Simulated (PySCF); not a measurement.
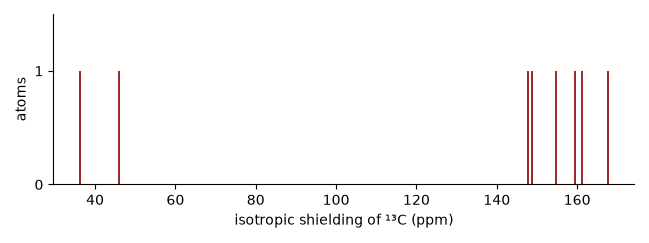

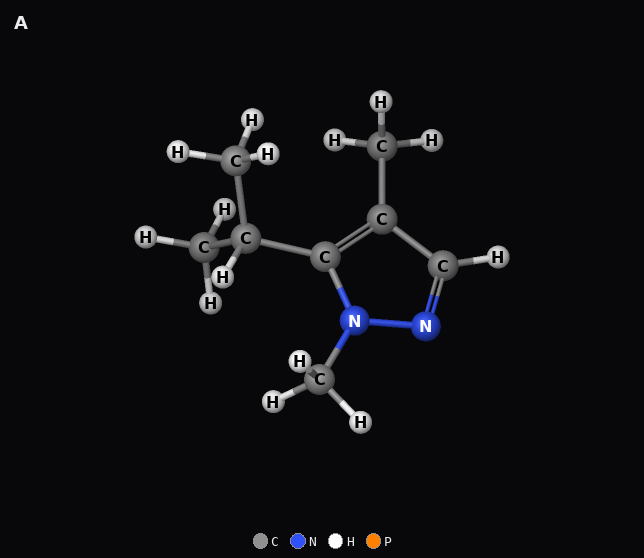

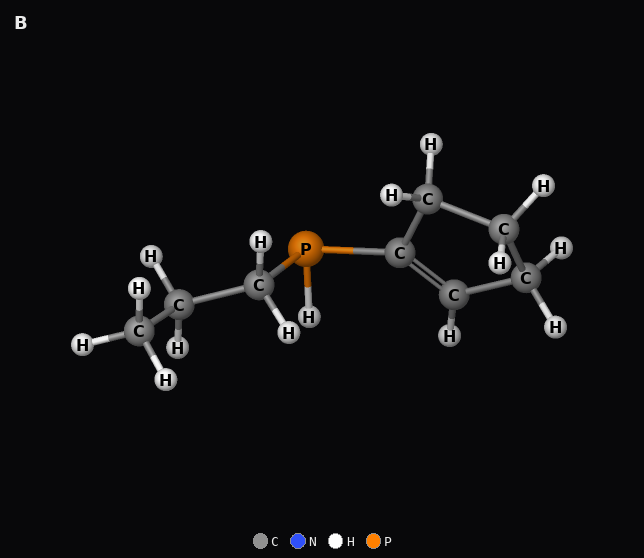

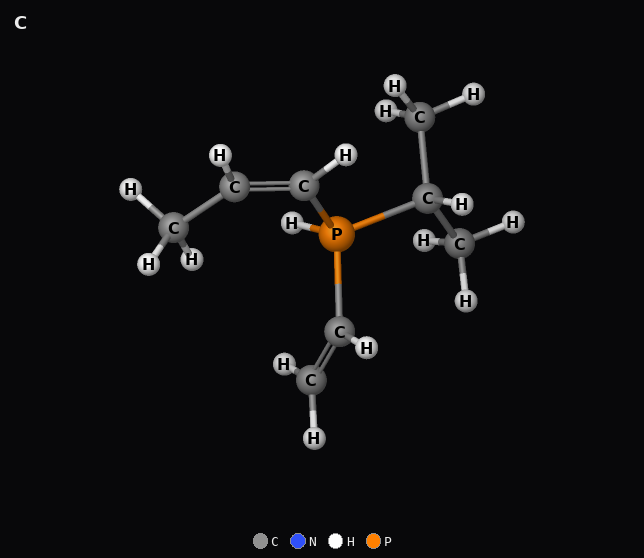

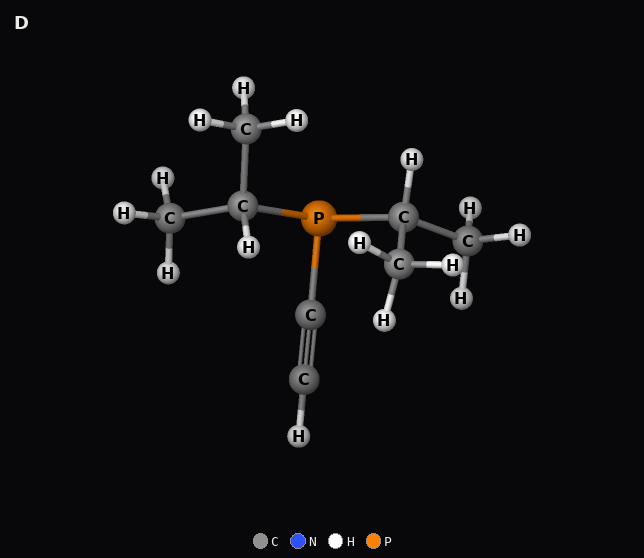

The sticks are computed shieldings of one of the molecules, for one fixed geometry (GFN2-xTB) with near-equal lines merged to their mean. Low shielding means a high chemical shift. Method: GIAO PBE0/pcSseg-1 NMR shielding, non-relativistic, gas phase (PySCF 2.14.0).

> Match the spectrum to a structure.

B, `CCCPC1=CCCC1`. Its 8 C atoms give lines at 36.2, 46.0, 147.7, 148.7, 154.7, 159.6, 161.2, 167.7 ppm.

The geometry is semi-empirical. Around P such bond lengths and angles can be off by a tenth of an ångström or more and by several degrees, and values that hang on the shape move with them.

Run times: 4 timed runs behind this (PBE0/pcSseg-1 NMR shielding; inputs of 24 to 25 atoms) took 51 to 84 s of wall time each, on one thread (processor not recorded).
